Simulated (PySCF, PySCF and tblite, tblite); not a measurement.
**C8H10O: conformers and averaged spectra**

Which conformers does C8H10O (`C#C[C@@H]1CC[C@@H]2O[C@@H]2C1`) populate, and what do their averaged NMR parameters look like?

Computed with tblite 0.8.0 (tight binding) and PySCF 2.14.0 (DFT, with response routines of our own); each step states its level. Atoms count from 0 throughout.

### Step 1. The starting structure

19 atoms, charge 0, multiplicity 1; geometry from: MMFF94s geometry.

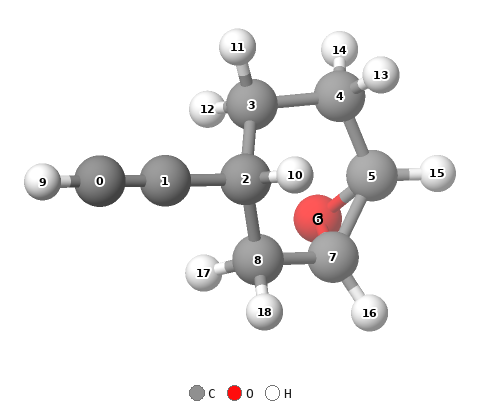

The starting geometry (carbon grey, oxygen red, hydrogen white), atoms numbered.

### Step 2. GFN2-xTB relaxation, conformer 1

Job settings and geometry (Å):

```
{"job": {"xc": "GFN2-xTB", "basis": "xTB", "kind": "relax"}, "charge": 0, "multiplicity": 1}
C      3.455000    -0.161700    -0.506400
C      2.295800    -0.104900    -0.158600
C      0.902500    -0.053400     0.296300
C      0.069700    -1.155700    -0.379600
C     -1.343300    -1.227200     0.219300
C     -2.006900     0.110900     0.305200
O     -1.966200     0.905100    -0.885200
C     -1.177900     1.379800     0.236400
C      0.297000     1.326500    -0.016300
H      4.458200    -0.204400    -0.819800
H      0.865200    -0.206800     1.378600
H      0.551900    -2.141100    -0.233000
H      0.012000    -0.991000    -1.444700
H     -1.287700    -1.656500     1.216800
H     -1.963700    -1.891800    -0.388400
H     -2.923100     0.102900     0.890800
H     -1.521900     2.277800     0.729700
H      0.489500     1.609800    -1.059000
H      0.784300     2.091000     0.610400
```

Command:

```console
$ OMP_NUM_THREADS=1 python ens_run.py task.json out
```

The driver reads the study from task.json and runs its stages one after another.

The program printed:

```text
step      E/eV     max force
  0    -713.20138    2.474
  1    -713.26696    3.564
  2    -713.28065    2.868
  3    -713.34015    0.702
  4    -713.35418    0.341
  5    -713.36406    0.351
  6    -713.36930    0.132
  7    -713.37102    0.114
  8    -713.37391    0.138
  9    -713.37580    0.144
 10    -713.37686    0.062
 11    -713.37737    0.050
 12    -713.37787    0.073
 13    -713.37846    0.093
 14    -713.37910    0.077
 15    -713.37966    0.055
 16    -713.38015    0.066
 17    -713.38058    0.072
 18    -713.38097    0.053
 19    -713.38133    0.041
 20    -713.38164    0.038
 21    -713.38164    0.038
 22    -713.38175    0.072
 23    -713.38191    0.068
 24    -713.38201    0.022
 25    -713.38206    0.020
 26    -713.38224    0.029
 27    -713.38230    0.022
 28    -713.38237    0.022
 29    -713.38243    0.021
 30    -713.38251    0.022
 31    -713.38260    0.025
 32    -713.38269    0.022
 33    -713.38278    0.026
 34    -713.38287    0.035
 35    -713.38298    0.034
 36    -713.38310    0.030
 37    -713.38322    0.025
 38    -713.38333    0.023
 39    -713.38343    0.025
 40    -713.38353    0.024
 41    -713.38360    0.016
 42    -713.38364    0.014
 43    -713.38366    0.013
 44    -713.38368    0.009
 45    -713.38369    0.007
 46    -713.38371    0.009
 47    -713.38372    0.007
 48    -713.38372    0.007
 49    -713.38373    0.007
 50    -713.38374    0.007
 51    -713.38374    0.007
 52    -713.38375    0.005
 53    -713.38375    0.005
 54    -713.38376    0.005
 55    -713.38376    0.005
 56    -713.38377    0.003
```

Relaxing gained 0.182 eV and moved the atoms by 0.06 Å on average (rms).

GFN2-xTB relaxation, conformer 2:

Job settings and geometry (Å):

```
{"job": {"xc": "GFN2-xTB", "basis": "xTB", "kind": "relax"}, "charge": 0, "multiplicity": 1}
C      1.991600     0.587600     1.869800
C      1.593200     0.403800     0.739500
C      1.136700     0.159700    -0.628700
C      0.054600     1.189400    -1.053300
C     -1.247100     1.038000    -0.246100
C     -1.734200    -0.374200    -0.216700
O     -1.161800    -1.142900     0.857300
C     -0.782600    -1.518300    -0.460600
C      0.646700    -1.284200    -0.834200
H      2.311600     0.753200     2.874000
H      1.995000     0.307800    -1.287800
H     -0.167100     1.041600    -2.110300
H      0.429200     2.206500    -0.920600
H     -2.007700     1.670600    -0.721400
H     -1.118400     1.425000     0.770000
H     -2.790900    -0.484900    -0.385900
H     -1.176900    -2.454400    -0.842000
H      1.282300    -1.997400    -0.300900
H      0.736100    -1.517600    -1.896500
```

The program printed:

```text
step      E/eV     max force
  0    -713.14692    2.195
  1    -713.20200    3.185
  2    -713.22005    2.666
  3    -713.26958    0.651
  4    -713.28277    0.331
  5    -713.29462    0.440
  6    -713.30107    0.229
  7    -713.30435    0.160
  8    -713.30750    0.145
  9    -713.30950    0.144
 10    -713.31067    0.072
 11    -713.31137    0.065
 12    -713.31205    0.080
 13    -713.31295    0.091
 14    -713.31405    0.073
 15    -713.31512    0.065
 16    -713.31597    0.063
 17    -713.31670    0.067
 18    -713.31751    0.080
 19    -713.31845    0.077
 20    -713.31947    0.076
 21    -713.32058    0.074
 22    -713.32185    0.084
 23    -713.32324    0.096
 24    -713.32460    0.080
 25    -713.32580    0.076
 26    -713.32690    0.076
 27    -713.32788    0.077
 28    -713.32862    0.064
 29    -713.32911    0.050
 30    -713.32952    0.046
 31    -713.32992    0.051
 32    -713.33027    0.041
 33    -713.33050    0.045
 34    -713.33067    0.040
 35    -713.33082    0.032
 36    -713.33082    0.032
 37    -713.33089    0.026
 38    -713.33097    0.105
 39    -713.33101    0.095
 40    -713.33108    0.034
 41    -713.33116    0.025
 42    -713.33126    0.054
 43    -713.33134    0.044
 44    -713.33141    0.017
 45    -713.33150    0.025
 46    -713.33160    0.049
 47    -713.33169    0.044
 48    -713.33177    0.018
 49    -713.33183    0.020
 50    -713.33190    0.034
 51    -713.33196    0.029
 52    -713.33200    0.013
 53    -713.33203    0.016
 54    -713.33206    0.025
 55    -713.33209    0.021
 56    -713.33211    0.012
 57    -713.33214    0.013
 58    -713.33218    0.028
 59    -713.33222    0.034
 60    -713.33226    0.025
 61    -713.33231    0.015
 62    -713.33236    0.031
 63    -713.33242    0.044
 64    -713.33249    0.038
 65    -713.33254    0.018
 66    -713.33258    0.017
 67    -713.33262    0.028
 68    -713.33266    0.028
 69    -713.33268    0.014
 70    -713.33270    0.010
 71    -713.33272    0.020
 72    -713.33274    0.019
 73    -713.33275    0.008
 74    -713.33275    0.006
 75    -713.33276    0.011
 76    -713.33277    0.015
 77    -713.33277    0.012
 78    -713.33278    0.009
 79    -713.33280    0.014
 80    -713.33281    0.020
 81    -713.33282    0.016
 82    -713.33283    0.007
 83    -713.33283    0.005
 84    -713.33284    0.010
 85    -713.33284    0.010
 86    -713.33285    0.005
 87    -713.33285    0.005
 88    -713.33285    0.007
 89    -713.33285    0.007
 90    -713.33285    0.004
 91    -713.33286    0.003
```

Gain 0.186 eV; displacement 0.13 Å root mean square.

### Step 3. GFN2-xTB relaxation, conformer 3

Job settings and geometry (Å):

```
{"job": {"xc": "GFN2-xTB", "basis": "xTB", "kind": "relax"}, "charge": 0, "multiplicity": 1}
C      3.410800    -0.033400    -0.105100
C      2.223600    -0.220900    -0.277600
C      0.794300    -0.473000    -0.467100
C      0.083000     0.813400    -1.017000
C     -1.051800     1.327200    -0.114400
C     -1.983400     0.210900     0.228100
O     -2.006500    -0.154000     1.608900
C     -1.325800    -1.046600     0.724700
C      0.165900    -1.043800     0.818500
H      4.439400     0.142000     0.046700
H      0.686300    -1.239000    -1.253000
H     -0.347200     0.556600    -1.989000
H      0.793700     1.619200    -1.181300
H     -1.596500     2.115900    -0.651100
H     -0.634200     1.793700     0.785200
H     -2.887000     0.158000    -0.342100
H     -1.775900    -2.003800     0.491000
H      0.474900    -0.456600     1.689100
H      0.526400    -2.056700     0.998200
```

The program printed:

```text
step      E/eV     max force
  0    -713.08078    2.098
  1    -713.10287    4.215
  2    -713.15253    2.048
  3    -713.19177    0.673
  4    -713.20670    0.325
  5    -713.21675    0.308
  6    -713.22223    0.175
  7    -713.22486    0.124
  8    -713.22774    0.129
  9    -713.23035    0.148
 10    -713.23232    0.094
 11    -713.23367    0.084
 12    -713.23487    0.086
 13    -713.23626    0.120
 14    -713.23782    0.111
 15    -713.23927    0.086
 16    -713.24039    0.082
 17    -713.24125    0.085
 18    -713.24201    0.072
 19    -713.24264    0.052
 20    -713.24312    0.053
 21    -713.24346    0.049
 22    -713.24375    0.050
 23    -713.24403    0.042
 24    -713.24428    0.033
 25    -713.24428    0.033
 26    -713.24440    0.038
 27    -713.24449    0.186
 28    -713.24469    0.048
 29    -713.24476    0.032
 30    -713.24489    0.021
 31    -713.24506    0.028
 32    -713.24517    0.028
 33    -713.24526    0.023
 34    -713.24535    0.021
 35    -713.24542    0.019
 36    -713.24548    0.018
 37    -713.24553    0.015
 38    -713.24556    0.014
 39    -713.24559    0.012
 40    -713.24563    0.016
 41    -713.24567    0.016
 42    -713.24571    0.014
 43    -713.24574    0.012
 44    -713.24577    0.014
 45    -713.24580    0.013
 46    -713.24584    0.012
 47    -713.24588    0.015
 48    -713.24590    0.015
 49    -713.24592    0.012
 50    -713.24594    0.006
 51    -713.24595    0.004
 52    -713.24595    0.003
```

Gain 0.165 eV; displacement 0.07 Å root mean square.

### Step 4. Shieldings, conformer 1: CAM-B3LYP/6-31G*

Job settings and geometry (Å):

```
{"job": {"xc": "CAM-B3LYP", "basis": "6-31G*", "kind": "nmr", "pop": true}, "charge": 0, "multiplicity": 1}
C      3.424749    -0.168056    -0.488792
C      2.286606    -0.123674    -0.122482
C      0.899363    -0.067997     0.299169
C      0.067491    -1.147438    -0.403843
C     -1.313182    -1.234581     0.241002
C     -1.978395     0.122054     0.297374
O     -1.998036     0.900066    -0.865254
C     -1.189948     1.354239     0.188524
C      0.312538     1.318403    -0.010282
H      4.425213    -0.208602    -0.801194
H      0.860122    -0.242868     1.382328
H      0.568919    -2.114349    -0.334826
H     -0.035520    -0.889183    -1.459276
H     -1.227945    -1.612229     1.263578
H     -1.948108    -1.922389    -0.321918
H     -2.903754     0.152316     0.871890
H     -1.571809     2.248126     0.678570
H      0.532056     1.575218    -1.049696
H      0.779837     2.070195     0.627664
```

The program printed:

```text
coarse grid: 15976 points
cycle   1  E = -385.7377923888  dE =  1.870e+00  |g| = 6.733e-01  |ddm| = 4.392e+00
cycle   2  E = -385.7038058789  dE =  3.399e-02  |g| = 8.482e-01  |ddm| = 1.367e+00
cycle   3  E = -385.8368122996  dE = -1.330e-01  |g| = 8.970e-02  |ddm| = 7.564e-01
cycle   4  E = -385.8384106549  dE = -1.598e-03  |g| = 3.090e-02  |ddm| = 1.071e-01
cycle   5  E = -385.8386253773  dE = -2.147e-04  |g| = 1.155e-02  |ddm| = 4.143e-02
cycle   6  E = -385.8386535837  dE = -2.821e-05  |g| = 4.438e-03  |ddm| = 1.424e-02
cycle   7  E = -385.8386582762  dE = -4.692e-06  |g| = 8.110e-04  |ddm| = 4.415e-03
final grid: 154592 points
cycle   8  E = -385.7701546768  dE = -3.255e-05  |g| = 4.414e-03  |ddm| = 3.975e-02
cycle   9  E = -385.7701555184  dE = -8.416e-07  |g| = 4.352e-03  |ddm| = 9.587e-03
cycle  10  E = -385.7701597906  dE = -4.272e-06  |g| = 6.523e-04  |ddm| = 4.253e-03
cycle  11  E = -385.7701598635  dE = -7.292e-08  |g| = 2.416e-04  |ddm| = 7.171e-04
cycle  12  E = -385.7701598745  dE = -1.093e-08  |g| = 5.736e-05  |ddm| = 2.758e-04
cycle  13  E = -385.7701598752  dE = -7.923e-10  |g| = 1.237e-05  |ddm| = 8.531e-05
converged SCF energy = -385.7701598752

GIAO shielding tensors (ppm)
atom      isotropic    diamagn.    paramagn.     s11        s22        s33       span
  0 C      129.497     283.118    -153.622     67.085     69.104    252.301    185.215
  1 C      115.401     240.849    -125.448     19.255     27.835    299.113    279.858
  2 C      170.169     248.492     -78.323    161.849    168.727    179.931     18.082
  3 C      168.024     245.298     -77.273    155.456    166.039    182.577     27.121
  4 C      167.498     244.901     -77.403    160.001    167.065    175.429     15.427
  5 C      148.247     244.674     -96.427     99.428    158.511    186.802     87.374
  6 O      313.292     396.904     -83.612    162.602    377.904    399.372    236.770
  7 C      149.816     243.827     -94.012    100.590    159.120    189.737     89.147
  8 C      161.836     245.107     -83.271    151.993    156.466    177.050     25.057
  9 H       31.273      32.728      -1.455     26.483     26.523     40.814     14.331
 10 H       30.363      30.044       0.319     26.344     30.144     34.599      8.255
 11 H       30.835      29.839       0.996     25.293     30.507     36.706     11.413
 12 H       30.640      31.022      -0.382     27.663     29.596     34.660      6.996
 13 H       30.890      29.742       1.148     26.996     29.111     36.563      9.567
 14 H       30.321      28.469       1.852     25.946     28.402     36.614     10.669
 15 H       29.591      27.476       2.115     22.730     27.570     38.472     15.742
 16 H       29.583      27.433       2.149     22.327     27.868     38.553     16.226
 17 H       30.436      29.907       0.529     26.296     30.378     34.635      8.339
 18 H       30.283      29.160       1.123     25.687     29.571     35.591      9.904
```

Wall time 83 s (1 thread of AMD EPYC, shared host); peak memory 0.78 GiB.

In short: HOMO -8.59 eV, LUMO 3.06 eV; dipole 1.70 D.

### Step 5. Shieldings, conformer 2: CAM-B3LYP/6-31G*

Job settings and geometry (Å):

```
{"job": {"xc": "CAM-B3LYP", "basis": "6-31G*", "kind": "nmr", "pop": false}, "charge": 0, "multiplicity": 1}
C      1.787124     0.563762     1.879214
C      1.491483     0.384302     0.734181
C      1.145046     0.176376    -0.660870
C      0.070231     1.174509    -1.111137
C     -1.174118     1.064960    -0.230303
C     -1.654750    -0.368308    -0.116346
O     -1.094970    -1.165030     0.893507
C     -0.759389    -1.488292    -0.424267
C      0.657017    -1.261528    -0.902782
H      2.036296     0.710817     2.887243
H      2.052984     0.332541    -1.257763
H     -0.192295     0.961334    -2.150478
H      0.462553     2.191661    -1.058207
H     -1.975018     1.681945    -0.640102
H     -0.938443     1.427674     0.772449
H     -2.724267    -0.519363    -0.251731
H     -1.203180    -2.417958    -0.781554
H      1.322248    -1.967729    -0.400130
H      0.681645    -1.472424    -1.975399
```

The program printed:

```text
coarse grid: 15976 points
cycle   1  E = -385.7303042007  dE =  1.880e+00  |g| = 6.811e-01  |ddm| = 4.310e+00
cycle   2  E = -385.6944503787  dE =  3.585e-02  |g| = 8.610e-01  |ddm| = 1.385e+00
cycle   3  E = -385.8326636806  dE = -1.382e-01  |g| = 9.104e-02  |ddm| = 7.697e-01
cycle   4  E = -385.8342559659  dE = -1.592e-03  |g| = 3.361e-02  |ddm| = 1.153e-01
cycle   5  E = -385.8345159664  dE = -2.600e-04  |g| = 1.003e-02  |ddm| = 4.061e-02
cycle   6  E = -385.8345347215  dE = -1.876e-05  |g| = 4.824e-03  |ddm| = 1.483e-02
cycle   7  E = -385.8345403005  dE = -5.579e-06  |g| = 8.001e-04  |ddm| = 4.447e-03
final grid: 154592 points
cycle   8  E = -385.7658739140  dE = -2.907e-05  |g| = 4.401e-03  |ddm| = 2.630e-02
cycle   9  E = -385.7658743454  dE = -4.314e-07  |g| = 4.547e-03  |ddm| = 9.126e-03
cycle  10  E = -385.7658789038  dE = -4.558e-06  |g| = 6.650e-04  |ddm| = 4.218e-03
cycle  11  E = -385.7658789814  dE = -7.765e-08  |g| = 2.349e-04  |ddm| = 7.078e-04
cycle  12  E = -385.7658789926  dE = -1.118e-08  |g| = 5.664e-05  |ddm| = 3.069e-04
cycle  13  E = -385.7658789933  dE = -6.850e-10  |g| = 2.876e-05  |ddm| = 9.316e-05
converged SCF energy = -385.7658789933

GIAO shielding tensors (ppm)
atom      isotropic    diamagn.    paramagn.     s11        s22        s33       span
  0 C      126.817     282.453    -155.635     63.062     68.525    248.865    185.803
  1 C      117.632     245.114    -127.482     24.858     32.581    295.457    270.599
  2 C      172.326     246.387     -74.061    166.612    173.689    176.675     10.063
  3 C      167.983     243.619     -75.636    160.382    168.926    174.640     14.258
  4 C      172.296     245.743     -73.446    160.993    171.095    184.802     23.809
  5 C      149.192     245.597     -96.405     99.379    158.714    189.483     90.103
  6 O      306.129     396.311     -90.182    158.196    368.938    391.253    233.057
  7 C      149.359     244.767     -95.408     99.470    159.990    188.619     89.149
  8 C      163.357     245.220     -81.863    152.332    162.348    175.392     23.060
  9 H       31.109      33.484      -2.376     26.130     26.460     40.736     14.605
 10 H       29.891      27.612       2.279     25.940     27.443     36.292     10.352
 11 H       31.136      30.044       1.093     27.500     28.882     37.027      9.526
 12 H       30.828      29.171       1.657     26.602     28.570     37.313     10.712
 13 H       30.714      29.468       1.247     25.914     28.985     37.244     11.330
 14 H       29.799      30.742      -0.943     26.921     28.101     34.375      7.454
 15 H       29.490      28.431       1.059     22.287     27.614     38.569     16.282
 16 H       29.549      28.110       1.439     22.508     27.445     38.693     16.185
 17 H       30.019      28.885       1.134     26.448     28.369     35.242      8.794
 18 H       30.782      29.378       1.404     26.898     28.632     36.815      9.917
```

It took 78 s on 1 thread of AMD EPYC, shared host; peak memory 0.75 GiB.

In short: HOMO -8.27 eV, LUMO 3.02 eV; dipole 2.18 D.

### Step 6. Shieldings, conformer 3: CAM-B3LYP/6-31G*

Job settings and geometry (Å):

```
{"job": {"xc": "CAM-B3LYP", "basis": "6-31G*", "kind": "nmr", "pop": false}, "charge": 0, "multiplicity": 1}
C      3.363021    -0.023920    -0.105502
C      2.202419    -0.243135    -0.296719
C      0.785352    -0.482795    -0.501457
C      0.087085     0.795709    -1.032508
C     -1.010068     1.317938    -0.096717
C     -1.967211     0.193194     0.229209
O     -2.071229    -0.212807     1.564070
C     -1.335654    -1.041349     0.708008
C      0.171026    -0.997271     0.819173
H      4.383411     0.160574     0.052398
H      0.683685    -1.276734    -1.250730
H     -0.362716     0.578811    -2.003319
H      0.829555     1.581384    -1.181482
H     -1.535523     2.145385    -0.574204
H     -0.569173     1.686010     0.830570
H     -2.889971     0.140382    -0.340797
H     -1.793752    -2.001990     0.492278
H      0.445250    -0.325658     1.634322
H      0.574689    -1.984479     1.045942
```

The program printed:

```text
coarse grid: 15976 points
cycle   1  E = -385.7290595440  dE =  1.869e+00  |g| = 6.650e-01  |ddm| = 4.327e+00
cycle   2  E = -385.7009803458  dE =  2.808e-02  |g| = 8.230e-01  |ddm| = 1.390e+00
cycle   3  E = -385.8256086584  dE = -1.246e-01  |g| = 9.237e-02  |ddm| = 7.870e-01
cycle   4  E = -385.8272688900  dE = -1.660e-03  |g| = 3.506e-02  |ddm| = 1.118e-01
cycle   5  E = -385.8275318194  dE = -2.629e-04  |g| = 1.466e-02  |ddm| = 4.602e-02
cycle   6  E = -385.8275795877  dE = -4.777e-05  |g| = 4.521e-03  |ddm| = 1.728e-02
cycle   7  E = -385.8275844579  dE = -4.870e-06  |g| = 7.999e-04  |ddm| = 4.416e-03
final grid: 154592 points
cycle   8  E = -385.7584761243  dE = -2.886e-05  |g| = 4.463e-03  |ddm| = 2.682e-02
cycle   9  E = -385.7584768741  dE = -7.498e-07  |g| = 4.403e-03  |ddm| = 9.266e-03
cycle  10  E = -385.7584813341  dE = -4.460e-06  |g| = 6.445e-04  |ddm| = 4.413e-03
cycle  11  E = -385.7584814044  dE = -7.031e-08  |g| = 2.265e-04  |ddm| = 6.941e-04
cycle  12  E = -385.7584814140  dE = -9.636e-09  |g| = 5.039e-05  |ddm| = 2.647e-04
cycle  13  E = -385.7584814147  dE = -6.178e-10  |g| = 1.420e-05  |ddm| = 7.518e-05
converged SCF energy = -385.7584814147

GIAO shielding tensors (ppm)
atom      isotropic    diamagn.    paramagn.     s11        s22        s33       span
  0 C      130.216     281.215    -150.999     67.951     72.750    249.946    181.995
  1 C      113.394     243.520    -130.126     14.247     26.760    299.174    284.927
  2 C      174.182     247.155     -72.973    163.832    175.183    183.531     19.699
  3 C      167.324     243.498     -76.173    149.299    169.851    182.823     33.525
  4 C      169.652     245.604     -75.953    156.097    169.038    183.821     27.724
  5 C      150.437     247.215     -96.778     99.221    160.671    191.419     92.198
  6 O      294.249     396.812    -102.562    142.980    335.494    404.274    261.294
  7 C      151.166     245.706     -94.540    101.648    159.081    192.771     91.123
  8 C      161.729     246.415     -84.686    143.465    161.255    180.467     37.002
  9 H       31.168      32.495      -1.327     26.445     26.453     40.607     14.162
 10 H       29.951      29.105       0.846     26.469     27.884     35.501      9.032
 11 H       30.550      30.015       0.535     25.823     29.379     36.449     10.626
 12 H       30.386      29.847       0.539     24.826     30.415     35.917     11.091
 13 H       30.445      29.095       1.350     25.641     28.943     36.750     11.108
 14 H       31.023      30.714       0.309     27.730     29.081     36.258      8.528
 15 H       29.642      28.485       1.157     23.170     27.562     38.194     15.024
 16 H       29.683      28.232       1.451     23.055     27.731     38.263     15.208
 17 H       30.992      31.110      -0.118     27.125     30.426     35.426      8.301
 18 H       30.103      29.365       0.739     25.422     29.773     35.115      9.692
```

Wall time 80 s (1 thread of AMD EPYC, shared host); peak memory 0.85 GiB.

Key values: HOMO -8.60 eV, LUMO 2.91 eV; dipole 1.78 D.

(Part 1 of 3 ends here.)
